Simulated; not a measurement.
## Run report: Si18N24, single-point calculation

- system: Si18N24 (defect cell, 42 atoms in the cell)
- method: DFT, HSE06, PAW, plane waves (unnamed code)

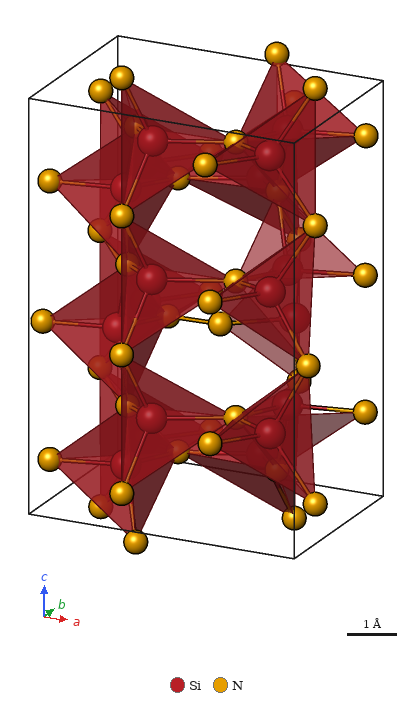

**Figure 1.** The structure as given in the input (polyhedral view of the cell of the calculation, seen slightly off an axis; polyhedra are completed across the faces of the cell). An atom can appear more than once, as a periodic image.

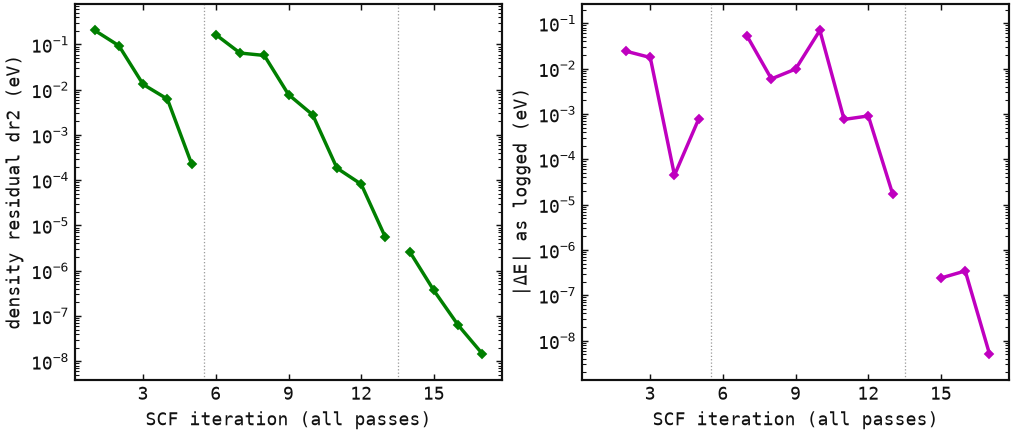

**Figure 2.** Convergence of the self-consistent field: density residual dr2 and size of the energy change against the SCF iteration. The run starts with a semilocal functional; after that each stretch between dotted lines is one SCF of the hybrid functional between two exact rebuilds of the exchange operator by the outer loop. Early passes are stopped at a loose threshold. The passes take 5, 8 and 4 iterations.

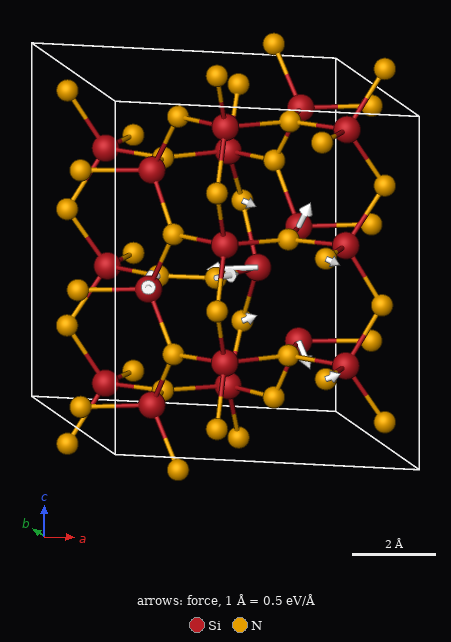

**Figure 3.** Forces on the atoms as white arrows (ball-and-stick view of the cell of the calculation, seen at an oblique angle; bonded neighbours outside the cell are drawn too); the smallest are left out. The largest act on Si18 (0.65 eV/Å); N19 (0.41 eV/Å); Si12, Si13 (0.38 eV/Å); N21 (0.28 eV/Å), among others. Atoms are counted from 1 in the order of the input and aren't labelled in the picture. 

The input and output of the run follow.

Input file:
```yaml
crystal:
  lattice:
    - [7.624715, 0.000000, 0.000000]
    - [-3.812357, 6.603197, 0.000000]
    - [0.000000, 0.000000, 8.731299]
  atoms:
    - { symbol: Si, position: [0.178035, 0.762837, 0.083441] }
    - { symbol: Si, position: [0.183828, 0.761382, 0.415999] }
    - { symbol: Si, position: [0.178227, 0.762784, 0.748915] }
    - { symbol: Si, position: [0.230930, 0.401696, 0.083412] }
    - { symbol: Si, position: [0.211497, 0.369877, 0.416096] }
    - { symbol: Si, position: [0.230962, 0.401770, 0.748769] }
    - { symbol: Si, position: [0.599342, 0.830092, 0.083823] }
    - { symbol: Si, position: [0.599827, 0.830471, 0.748451] }
    - { symbol: Si, position: [0.826161, 0.247472, 0.245686] }
    - { symbol: Si, position: [0.826202, 0.247392, 0.586317] }
    - { symbol: Si, position: [0.827778, 0.238159, 0.916049] }
    - { symbol: Si, position: [0.770376, 0.609244, 0.253798] }
    - { symbol: Si, position: [0.771107, 0.609574, 0.578222] }
    - { symbol: Si, position: [0.774717, 0.598176, 0.916010] }
    - { symbol: Si, position: [0.406314, 0.168240, 0.249054] }
    - { symbol: Si, position: [0.406431, 0.168324, 0.583092] }
    - { symbol: Si, position: [0.409287, 0.171755, 0.916062] }
    - { symbol: Si, position: [0.708303, 0.873455, 0.415975] }
    - { symbol: N, position: [0.506810, 0.639871, 0.415645] }
    - { symbol: N, position: [0.339637, 0.664040, 0.086638] }
    - { symbol: N, position: [0.314077, 0.625815, 0.415940] }
    - { symbol: N, position: [0.340025, 0.664194, 0.745524] }
    - { symbol: N, position: [0.664039, 0.345507, 0.251936] }
    - { symbol: N, position: [0.664079, 0.345581, 0.580188] }
    - { symbol: N, position: [0.667699, 0.337302, 0.915947] }
    - { symbol: N, position: [0.341692, 0.025863, 0.082239] }
    - { symbol: N, position: [0.341605, 0.023651, 0.416076] }
    - { symbol: N, position: [0.341869, 0.025900, 0.749916] }
    - { symbol: N, position: [0.973200, 0.316466, 0.081107] }
    - { symbol: N, position: [0.956318, 0.287742, 0.416039] }
    - { symbol: N, position: [0.973200, 0.316399, 0.750950] }
    - { symbol: N, position: [0.707742, 0.677234, 0.080788] }
    - { symbol: N, position: [0.709835, 0.678905, 0.751307] }
    - { symbol: N, position: [0.688324, 0.984792, 0.245543] }
    - { symbol: N, position: [0.688441, 0.984679, 0.586493] }
    - { symbol: N, position: [0.673360, 0.974583, 0.916148] }
    - { symbol: N, position: [0.033636, 0.698144, 0.251384] }
    - { symbol: N, position: [0.034003, 0.697906, 0.580844] }
    - { symbol: N, position: [0.035855, 0.701270, 0.916141] }
    - { symbol: N, position: [0.272845, 0.296142, 0.246283] }
    - { symbol: N, position: [0.273065, 0.296311, 0.585869] }
    - { symbol: N, position: [0.295091, 0.321474, 0.916048] }
  symmetry: { detect: false }
kpoints:
  mp_grid: { grid: [1, 1, 1], shift: [0.25, 0.25, 0.25] }
hamiltonian:
  xc: hse06
scf:
  occupations: { method: fermi_dirac, width: 0.01 }
output:
  forces: true
  eigenvalues: true
  populations: true
  eigenstates: { kpoints: [[0.25, 0.25, 0.25]], e_range: [-6.0, 6.0], localisation: true }
  write_density: true
  write_potential: true
  elf: true
  volumetric_format: npy
```

Launched with:
```bash
dft run in.yaml --threads 4 --pin off --max-ram 42750MiB --runs-dir r --events-out ev --progress --plain --backend cuda --devices 0, --max-vram 37GiB
```

What the program printed:
```
Pseudopotentials: kind: paw
Functional definition: HSE06
  parameter a = 0.25
  parameter omega = 0.11/bohr
  exchange = pbe_x - a*pbe_x_sr(omega) + a*exact_x_sr(omega)
  correlation = pbe_c
Crystal: 42 atoms, lattice volume = 439.599 Å³
Basis set: ecut = 420 eV, 8663 PW (Γ), exchange–correlation on 108×108×120 points (8 copies of the dense FFT grid, shifted against one another)
Bands: 138, of which v1, the nominal top of the filled ones, is band 96 counted from 1 (95 counted from 0)
Symmetry: 1 space group operations
k-points: 1
Non-local potential: Si, projectors of the file, l = 0: 2, l = 1: 2, l = 2: 2
Non-local potential: N, projectors of the file, l = 0: 2, l = 1: 2, l = 2: 1
PAW form: soft (Blöchl's): semilocal exchange-correlation on the pseudo side does not see the compensation charge
PAW frozen core: Si, regenerated for the run's functional, and the local potential with it (the file was generated under x = pbe(κ = 0.804, μ = 0.2195149727645171), c = pbe(β = 0.06672455060314922))
PAW frozen core: N, regenerated for the run's functional, and the local potential with it (the file was generated under x = pbe(κ = 0.804, μ = 0.2195149727645171), c = pbe(β = 0.06672455060314922))
PAW one-centre angular grid: Si, 110 points (default); XC on 64 Gauss nodes
PAW one-centre angular grid: N, 110 points (default); XC on 64 Gauss nodes
Initial density: superposition of atomic densities (neutral atoms: chi_scale 0, normalization atom), corrected by the library's trained network
Initial wavefunctions: pseudopotential atomic-orbital guess
Functional: x = pbe(κ = 0.804, μ = 0.2195149727645171), c = pbe(β = 0.06672455060314922), warm-up for x = pbe(κ = 0.804, μ = 0.2195149727645171) + 0.25 (exact − pbe) at short range (hse, ω = 0.20786987370883472 Å⁻¹), c = pbe(β = 0.06672455060314922); HSE06 as pw.x's `hse` composes it (authors' and Libxc's form: `xc: wpbeh`)
SCF iter   1: F=—  HF=-20697.794979 eV  |F-HF|=—  |Δ(HF+E_count)|=         —  Δρ=5.86e-3  dr2=2.05e-1  ethr=1.77e-3  ⟨swp⟩=12.0  Hψ=769  notcnv=0
preconditioner: auto → none  [insulator: Δε(μ)=2.170 eV  Ē_g=14.029 eV  σ=0.010 eV  W_gap=1.00  n_scr=96 (ndim 8)  ℏωp=24.5 eV  f_vac=0.025  D(μ)=0.00/eV (n_scr^D=0)]
SCF iter   2: F=—  HF=-20697.770811 eV  |F-HF|=—  |Δ(HF+E_count)|=   2.42e-2  Δρ=3.66e-3  dr2=9.38e-2  ethr=1.07e-4  ⟨swp⟩=8.0  Hψ=453  notcnv=0
SCF iter   3: F=—  HF=-20697.753163 eV  |F-HF|=—  |Δ(HF+E_count)|=   1.76e-2  Δρ=1.76e-3  dr2=1.31e-2  ethr=4.88e-5  ⟨swp⟩=6.0  Hψ=414  notcnv=0
SCF iter   4: F=—  HF=-20697.753208 eV  |F-HF|=—  |Δ(HF+E_count)|=   4.47e-5  Δρ=9.78e-4  dr2=6.23e-3  ethr=6.81e-6  ⟨swp⟩=6.0  Hψ=384  notcnv=0
iter 5 solved again at ethr=1.19e-7 eV; its pass at ethr=3.24e-6 eV (dr2=2.29e-4 eV) is discarded
SCF iter   5: F=-20697.752532 eV  HF=-20697.752430 eV  |F-HF|=1.02e-4  |Δ(HF+E_count)|=   7.78e-4  Δρ=3.33e-4  dr2=2.30e-4  ethr=1.19e-7  ⟨swp⟩=2.0  Hψ=577  notcnv=0
SCF 1 stopped early in 5 iterations: F = -20697.752532 eV  dr2 = 2.30e-4
  greatest PAW one-centre occupation: 0.812 electrons in one spin orbital (limit 2), on the N atom at site 18 (counted from 0), in its partial waves of l = 0
Initial density: handed on by an earlier stage of this run
Initial wavefunctions: those handed on with the density
Functional: x = pbe(κ = 0.804, μ = 0.2195149727645171) + 0.25 (exact − pbe) at short range (hse, ω = 0.20786987370883472 Å⁻¹), c = pbe(β = 0.06672455060314922); HSE06 as pw.x's `hse` composes it (authors' and Libxc's form: `xc: wpbeh`)
Exchange kernel: α = 0.2500, screened, ω = 0.2079 Å⁻¹, Wigner–Seitz truncation, v(0) = 745.9571 eV·Å³, q-mesh 1×1×1, nearest image of the exchange supercell L = 7.62 Å, pair-density grid 36×36×45, without the augmentation charges, whose exchange is taken in its separable form (sized by the pseudopotential files, 45×45×60 at the most)
Frozen-core exchange: fock
SCF iter   1: F=—  HF=-20706.991079 eV  |F-HF|=—  |Δ(HF+E_count)|=         —  Δρ=7.08e-3  dr2=1.65e-1  ethr=1.20e-6  ⟨swp⟩=11.0  Hψ=800  notcnv=0
preconditioner: auto → none  [insulator: Δε(μ)=3.027 eV  Ē_g=16.140 eV  σ=0.010 eV  W_gap=1.00  n_scr=96 (ndim 8)  ℏωp=24.5 eV  f_vac=0.026  D(μ)=0.00/eV (n_scr^D=0)]
SCF iter   2: F=—  HF=-20706.939173 eV  |F-HF|=—  |Δ(HF+E_count)|=   5.19e-2  Δρ=3.84e-3  dr2=6.47e-2  ethr=1.20e-6  ⟨swp⟩=6.0  Hψ=593  notcnv=0
SCF iter   3: F=—  HF=-20706.933235 eV  |F-HF|=—  |Δ(HF+E_count)|=   5.94e-3  Δρ=2.37e-3  dr2=5.72e-2  ethr=1.20e-6  ⟨swp⟩=6.0  Hψ=578  notcnv=0
SCF iter   4: F=—  HF=-20706.923433 eV  |F-HF|=—  |Δ(HF+E_count)|=   9.80e-3  Δρ=4.17e-4  dr2=7.82e-3  ethr=1.20e-6  ⟨swp⟩=5.0  Hψ=471  notcnv=0
SCF iter   5: F=—  HF=-20706.993184 eV  |F-HF|=—  |Δ(HF+E_count)|=   6.98e-2  Δρ=7.93e-4  dr2=2.78e-3  ethr=4.53e-7  ⟨swp⟩=6.0  Hψ=599  notcnv=0
SCF iter   6: F=—  HF=-20706.992425 eV  |F-HF|=—  |Δ(HF+E_count)|=   7.58e-4  Δρ=1.79e-4  dr2=1.85e-4  ethr=4.53e-7  ⟨swp⟩=3.0  Hψ=310  notcnv=0
SCF iter   7: F=—  HF=-20706.993330 eV  |F-HF|=—  |Δ(HF+E_count)|=   9.05e-4  Δρ=1.49e-4  dr2=8.18e-5  ethr=4.33e-8  ⟨swp⟩=6.0  Hψ=453  notcnv=0
SCF iter   8: F=-20706.993312 eV  HF=-20706.993313 eV  |F-HF|=7.50e-7  |Δ(HF+E_count)|=   1.75e-5  Δρ=3.38e-5  dr2=5.45e-6  ethr=4.10e-8  ⟨swp⟩=3.0  Hψ=241  notcnv=0
SCF 2 stopped early in 8 iterations: F = -20706.993312 eV  dr2 = 5.45e-6
  Residual-converged pass: ⟨swp⟩=4.0  Hψ=412  notcnv=0  max |occ|·‖R‖ = 4.3e-6 eV (tolerance 6.7e-6 eV)  dr2=5.37e-6  dr2_onsite=4.18e-7  max |Δocc| = 0.0e0
  greatest PAW one-centre occupation: 0.813 electrons in one spin orbital (limit 2), on the N atom at site 18 (counted from 0), in its partial waves of l = 0
hybrid outer 1: dexx = +7.515e-2 eV, tail = 4.30e-5 eV
SCF iter   1: F=—  HF=-20706.992479 eV  |F-HF|=—  |Δ(HF+E_count)|=         —  Δρ=2.34e-5  dr2=2.65e-6  ethr=1.12e-7  ⟨swp⟩=8.0  Hψ=372  notcnv=0
preconditioner: auto → none  [insulator: Δε(μ)=2.928 eV  Ē_g=16.137 eV  σ=0.010 eV  W_gap=1.00  n_scr=96 (ndim 8)  ℏωp=24.5 eV  f_vac=0.028  D(μ)=0.00/eV (n_scr^D=0)]
SCF iter   2: F=—  HF=-20706.992478 eV  |F-HF|=—  |Δ(HF+E_count)|=   2.41e-7  Δρ=1.06e-5  dr2=3.66e-7  ethr=1.18e-9  ⟨swp⟩=3.0  Hψ=308  notcnv=0
SCF iter   3: F=—  HF=-20706.992479 eV  |F-HF|=—  |Δ(HF+E_count)|=   3.45e-7  Δρ=6.16e-6  dr2=6.29e-8  ethr=1.67e-10  ⟨swp⟩=8.0  Hψ=371  notcnv=0
SCF iter   4: F=-20706.992479 eV  HF=-20706.992479 eV  |F-HF|=3.02e-10  |Δ(HF+E_count)|=   5.14e-9  Δρ=2.65e-6  dr2=1.46e-8  ethr=2.92e-11  ⟨swp⟩=4.0  Hψ=289  notcnv=0
SCF 3 converged in 4 iterations: F = -20706.992479 eV  dr2 = 1.46e-8
  Residual-converged pass: ⟨swp⟩=3.0  Hψ=327  notcnv=0  max |occ|·‖R‖ = 1.4e-6 eV (tolerance 2.0e-6 eV)  dr2=1.45e-8  dr2_onsite=4.78e-10  max |Δocc| = 0.0e0
hybrid outer 2: dexx = +4.939e-7 eV, tail = 3.37e-8 eV, Δε = 7.87e-4 eV (about 2.61e-5 eV left of the loop's levels), ΔF = 3.80e-3 eV/Å (tail 4.86e-4)
NSCF: frozen V_eff on 1 k-points
hybrid SCF converged: 2 outer / 12 inner (+5 warm-up), last move |dexx| = 4.94e-7 eV, tail = 3.37e-8 eV
Stability not checked: this state was not tested for a lower state beside it, because the functional holds exact exchange (a hybrid, or Hartree-Fock), whose exchange loop this test does not read (fock_operator; see scf.lower_state_search)
Free energy (F): -20706.992479 eV
Harris-Foulkes:  -20706.992479 eV  (|F-HF|=3.02e-10)
Internal energy: -20706.992479 eV  (E = F + TS)
E sigma→0 (E₀):  -20706.992479 eV
Fermi energy:    9.298382 eV
--- Per-component energies (eV) ---
  E_band       = -91.673818
  E_kinetic    = 4052.236320
  E_local      = -6440.138334  (includes V_loc(G=0)·N_el)
  E_nonlocal   = 1496.855188
  E_hartree    = 2168.755282
  E_xc         = -2003.690391
  E_vxc        = -2193.448838  (∫ρ·V_xc dr)
  E_exx        = -445.764730  (= α·E_x^exact, valence–valence)
  E_paw        = -12334.123881  (= ΣΔE_a)
  E_vpaw       = -453.162799  (= ΣTr[D̂ρ^β])
  E_aug_tail   = 0.002463  (compensation charges beyond the density's cutoff)
  E_ewald      = -7199.528765
  E_core_change = -1.595614  (= ΣΔE_core)
  E_smearing   = -0.000000  (= −TS)
  E_closure    = -0.000016  (closes the sum)
  Σ components = -20706.992479   (vs F -20706.992479, Δ=0.00e0)
--- Forces (eV/Å), atoms counted from 1 ---
  atom   1  Si     0.04074836     0.06993086    -0.01160885
  atom   2  Si     0.10315723    -0.01079066     0.00663834
  atom   3  Si     0.04465760     0.07547587     0.00484530
  atom   4  Si    -0.05127582    -0.02085903     0.01480656
  atom   5  Si    -0.07447458     0.25432113     0.00165073
  atom   6  Si    -0.05189661    -0.02227969    -0.01758730
  atom   7  Si     0.01557832    -0.05064190    -0.00782201
  atom   8  Si     0.01536081    -0.05140888    -0.00127714
  atom   9  Si     0.06676424    -0.08269290     0.03531640
  atom  10  Si     0.06347509    -0.07636644    -0.03060381
  atom  11  Si    -0.00457481    -0.00570823    -0.00201279
  atom  12  Si     0.17232524    -0.09704829    -0.32770562
  atom  13  Si     0.17586167    -0.09827616     0.32711349
  atom  14  Si     0.04637150     0.00818966     0.01110260
  atom  15  Si    -0.08674563     0.00606998    -0.01211173
  atom  16  Si    -0.08584087    -0.00122475     0.00919006
  atom  17  Si    -0.02534168     0.00600761     0.00081787
  atom  18  Si    -0.56443996    -0.31846275     0.00614070
  atom  19  N      0.20037953     0.35846799    -0.00252452
  atom  20  N     -0.01729982     0.01382700    -0.03609464
  atom  21  N     -0.13179583    -0.24353790     0.00113208
  atom  22  N     -0.01609199     0.00919264     0.03836546
  atom  23  N      0.00679359     0.04055305     0.05076892
  atom  24  N      0.01200304     0.04902492    -0.04927908
  atom  25  N      0.01756344    -0.00039094     0.00190256
  atom  26  N     -0.05702917     0.04931205     0.01087814
  atom  27  N     -0.04804432     0.03330878    -0.00091889
  atom  28  N     -0.06022184     0.04625368    -0.01006999
  atom  29  N     -0.05317796    -0.08846277     0.00476314
  atom  30  N     -0.03108675    -0.02590667    -0.00008561
  atom  31  N     -0.05151981    -0.08416786    -0.00186962
  atom  32  N      0.04266754     0.02516210     0.08125876
  atom  33  N      0.02409322     0.00655181    -0.08880236
  atom  34  N      0.18987587     0.01063387     0.07563609
  atom  35  N      0.17679702     0.01397028    -0.07526907
  atom  36  N      0.02820167    -0.03075842    -0.00250186
  atom  37  N     -0.01640854     0.05487458     0.00875874
  atom  38  N     -0.02042911     0.06204056    -0.01162445
  atom  39  N      0.03301114     0.01969361     0.00101208
  atom  40  N      0.00569512     0.03431441     0.01343526
  atom  41  N      0.00216208     0.03552554    -0.01454882
  atom  42  N     -0.03593466     0.02632434    -0.00122067
  max |Σ_I F_I| component: 8.64e-5 eV/Å
--- Band table (eV) ---
  k-point 0: bands = ["-13.0385", "-11.8282", "-11.4301", "-11.2919", "-11.0296", "-10.7550", "-10.5456", "-10.1542", "-10.0580", "-9.7903", "-9.7534", "-9.5873", "-9.3993", "-9.2400", "-9.0963", "-8.9733", "-8.8462", "-8.7419", "-8.6797", "-8.6118", "-8.5788", "-8.4897", "-8.4717", "-6.2439", "-3.0027", "-2.6045", "-2.3105", "-2.2659", "-1.9862", "-1.7473", "-1.6900", "-1.4846", "-1.2667", "-1.1707", "-0.9796", "-0.7527", "-0.3481", "-0.0537", "0.0160", "0.1649", "0.3860", "0.4126", "0.6523", "0.7831", "0.8479", "1.1615", "1.2002", "1.3598", "1.4584", "1.5907", "1.8607", "1.9364", "2.0252", "2.1022", "2.1672", "2.2574", "2.3660", "2.4470", "2.4659", "2.5555", "2.6272", "2.7870", "2.8614", "2.9339", "3.1072", "3.2602", "3.4473", "3.5564", "3.6654", "3.7193", "3.9647", "4.0270", "4.1334", "4.2230", "4.4544", "4.6165", "4.7578", "4.9280", "5.1508", "5.2028", "5.2939", "5.4501", "5.5878", "5.6327", "5.7651", "5.8352", "5.9318", "5.9982", "6.1320", "6.2055", "6.3493", "6.4867", "6.5723", "6.6914", "7.0541", "7.8345", "10.7623", "11.4754", "13.5238", "13.7490", "13.9296", "14.0060", "14.0355", "14.2443", "14.3135", "14.4786", "14.6352", "14.7174", "14.9217", "15.0007", "15.0163", "15.1376", "15.1697", "15.3539", "15.5091", "15.5920", "15.7348", "15.8863", "15.9418", "16.0410", "16.1930", "16.3015", "16.3333", "16.4877", "16.5548", "16.6067", "16.7591", "16.8798", "16.9998", "17.1517", "17.3428", "17.5086", "17.5872", "17.7291", "17.8726", "17.9466", "18.0623", "18.1951"]
--- Löwdin populations: 42 sites ---
  site symbol       q [e]
     0     Si      2.5232
     1     Si      2.5486
     2     Si      2.5212
     3     Si      2.5081
     4     Si      2.4935
     5     Si      2.5088
     6     Si      2.5060
     7     Si      2.5054
     8     Si      2.5110
     9     Si      2.5110
    10     Si      2.5170
    11     Si      2.8296
    12     Si      2.8321
    13     Si      2.5082
    14     Si      2.5107
    15     Si      2.5112
    16     Si      2.5077
    17     Si      2.8188
    18      N      5.5688
    19      N      5.9961
    20      N      5.6438
    21      N      5.9964
    22      N      5.9712
    23      N      5.9707
    24      N      6.0098
    25      N      5.9972
    26      N      5.9924
    27      N      5.9967
    28      N      6.0018
    29      N      6.0091
    30      N      6.0018
    31      N      5.9885
    32      N      5.9867
    33      N      5.9667
    34      N      5.9677
    35      N      5.9967
    36      N      5.9796
    37      N      5.9792
    38      N      5.9966
    39      N      5.9931
    40      N      5.9930
    41      N      5.9921
  spilling = 0.014751 (of n_electrons = 192.000000)
```

Key numbers:

| quantity | value |
| --- | --- |
| outcome | converged |
| electrons treated | 192 |
| free energy | −20706.9925 eV |
| Fermi energy | 9.298 eV |
| largest force (length of the vector) | 0.648 eV/Å |
| hardware | 1 × NVIDIA H100 80GB HBM3, 4 threads of AMD EPYC, 45 GiB of memory available, shared host |
| wall time | 5.8 s (CPU time 11 s) |
| peak memory | 1.8 GiB |

The k-point mesh is coarse for a cell of this size, so the results may not be converged.
